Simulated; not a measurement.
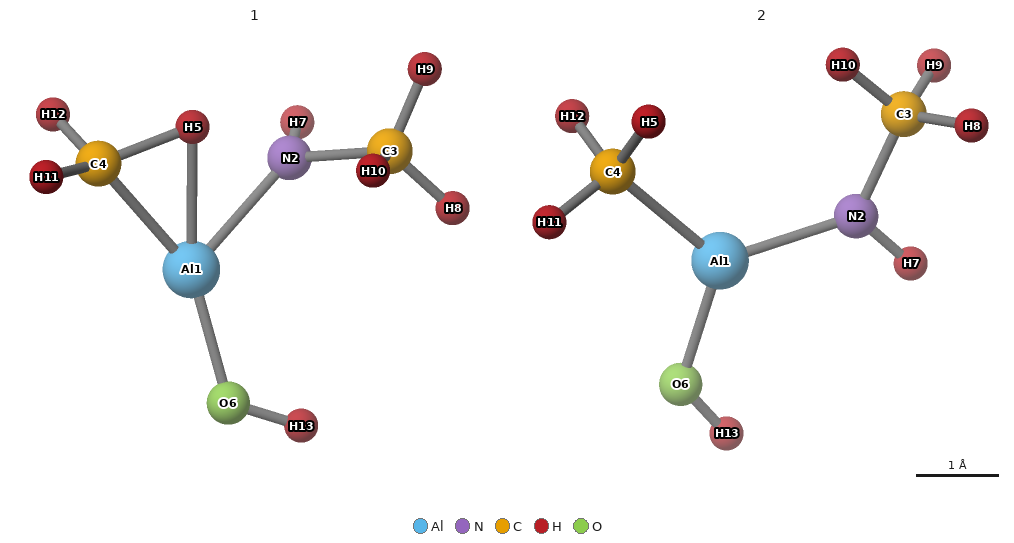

Two geometries of C₂H₈AlNO (started from a transition state, displaced along its imaginary mode), drawn at one scale. One is the start of a relaxation, the other its converged end. Style: ball-and-stick. Shown face on.

Level of theory: RKS PBE0-D4/def2-TZVP. Set-up: force threshold 0.005 eV/Å; at most 200 steps.

Q: Which one is relaxed?

A: Structure 2 is the relaxed one. Over 38 accepted moves (43 points after the start) the energy falls by 55.9 kcal/mol. The largest force component goes from 2 to 0.0017 eV/Å. The line search rejected the trial steps at points 8, 32, 38, 39, 42 of the run, counted from 0. The forces were under the threshold at step 26 (counted from 0), but the run went on from there. The atom that moves furthest after the best rigid fit is H7 (2.25 Å). By element the largest moves are H 2.25 Å, N 1.04 Å, O 0.90 Å, C 0.49 Å, Al 0.29 Å. Near-neighbour distances that change, for instance: N2–H5 1.532 → 3.402 Å, Al1–H5 1.829 → 2.566 Å, C4–H5 1.257 → 1.093 Å, Al1–N2 1.860 → 1.773 Å. Among the angles between lasting bonds that change: Al1–C4–H5 68.1° → 112.4°, N2–Al1–C4 87.6° → 121.8°, H5–C4–H11 135.8° → 108.0°. Among other motions, groups turn about N2–C3 by about 25°.

Time and hardware: the PBE0-D4/def2-TZVP run behind this (13 atoms in its input) took 80 s of wall time on 8 threads of virtual AMD Turin. The command was `dft run in.yaml --threads 8 --pin off --events-out ev --progress --plain --max-ram 19148MiB`. The host was shared, so the time is rough. The program was a development build.
